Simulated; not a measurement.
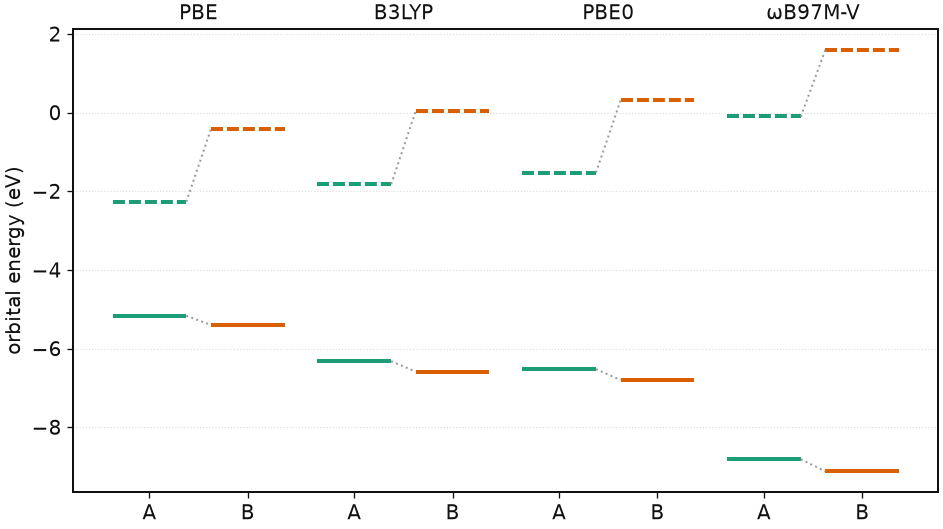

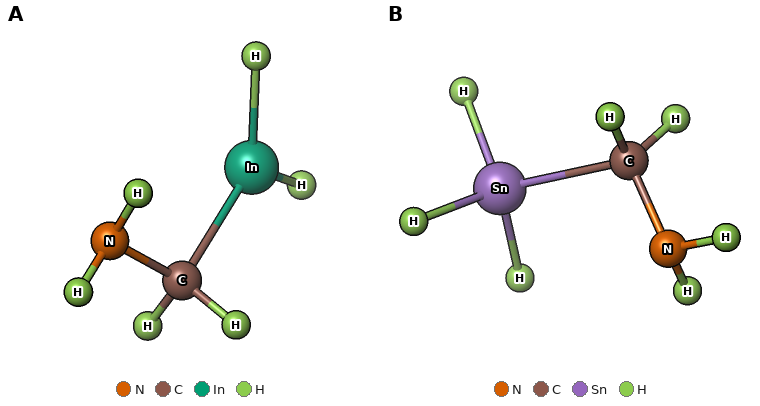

One change: A, CH₆InN (SMILES N[CH2][InH2]), becomes B, CH₇NSn (SMILES N[CH2][SnH3]). InH₂ on C is replaced by SnH₃. HOMO (solid) and LUMO (dashed) computed in def2-TZVPP at PBE0-D4/def2-TZVP geometries, both minima by their frequencies, gas phase. Empty levels above zero depend strongly on the basis.

Question: What does the change do to HOMO and LUMO?

Answer: PBE: the HOMO falls by 0.23 eV, the LUMO rises by 1.84 eV, and the separation goes from 2.90 to 4.98 eV. B3LYP: the HOMO falls by 0.27 eV, the LUMO rises by 1.86 eV, and the separation goes from 4.50 to 6.63 eV. PBE0: the HOMO falls by 0.27 eV, the LUMO rises by 1.83 eV, and the separation goes from 5.00 to 7.11 eV. ωB97M-V: the HOMO falls by 0.31 eV, the LUMO rises by 1.70 eV, and the separation goes from 8.72 to 10.73 eV.

Question: Do the functionals agree on the effect?

Answer: They agree on the direction for both levels; the HOMO shift lies between −0.31 and −0.23 eV and the LUMO shift between 1.70 and 1.86 eV, while the separations themselves differ by up to 5.8 eV between functionals.

Known limits of this run: core potentials past krypton; spin-orbit coupling is left out, and with In and Sn it can shift these values.
